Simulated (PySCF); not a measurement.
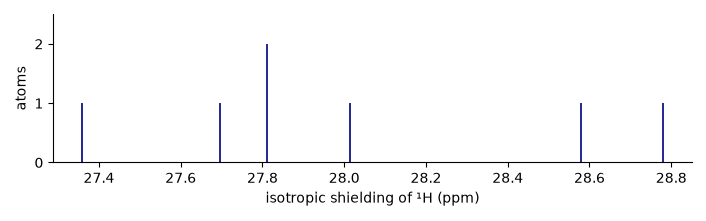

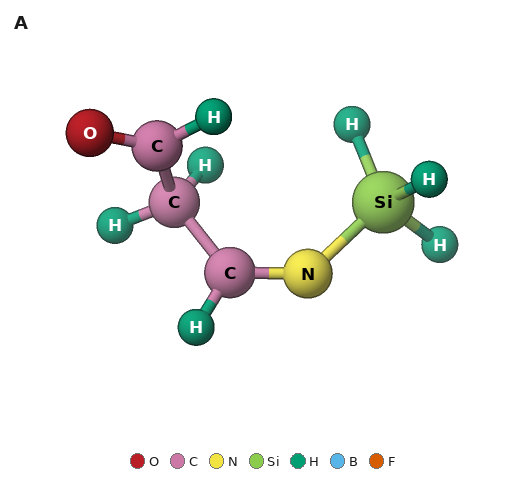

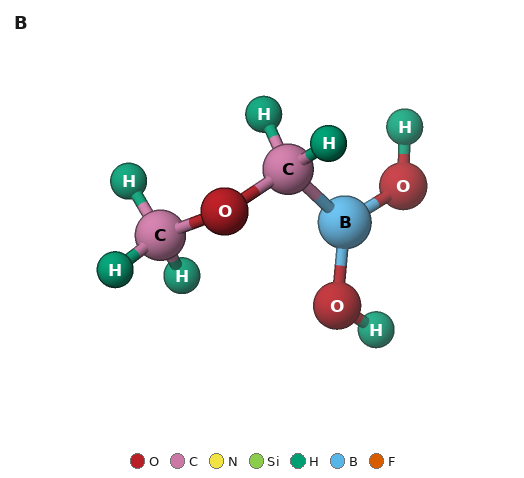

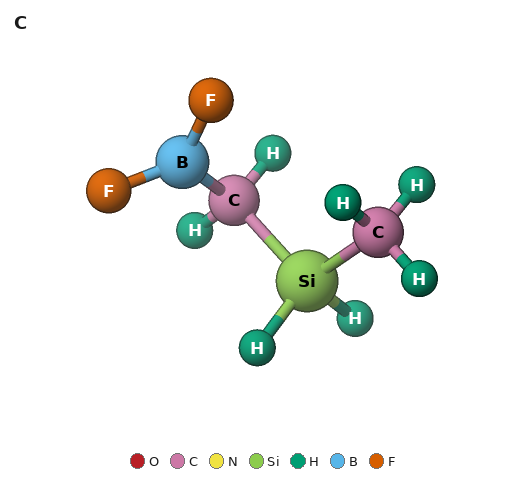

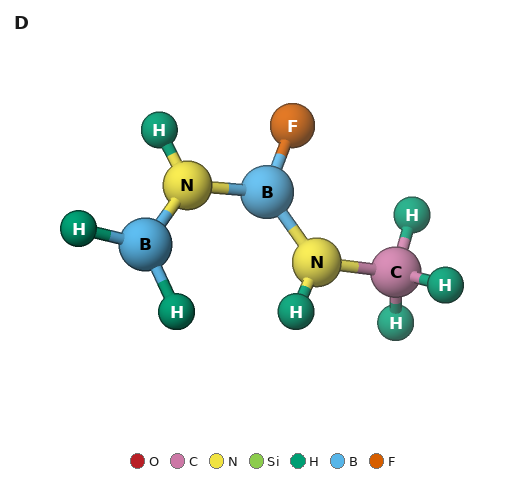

The sticks are computed shieldings of one of the molecules, for one fixed geometry (PBE0-D3(BJ)/def2-SVP) with near-equal lines merged to their mean. Low shielding means a high chemical shift. Method: GIAO PBE0/pcSseg-1 NMR shielding, non-relativistic, gas phase (PySCF 2.14.0).

Match the spectrum to a structure.

Answer. B, `COCB(O)O`. Its 7 H atoms give lines at 27.36, 27.70, 27.81 (2 atoms), 28.01, 28.58, 28.78 ppm.

Cost: 4 timed runs behind this (PBE0/pcSseg-1 NMR shielding; inputs of 13 atoms) needed 11 to 15 s of wall time each, on one thread of Arm Neoverse N1 or Arm Neoverse V1. The hosts were shared with other jobs.
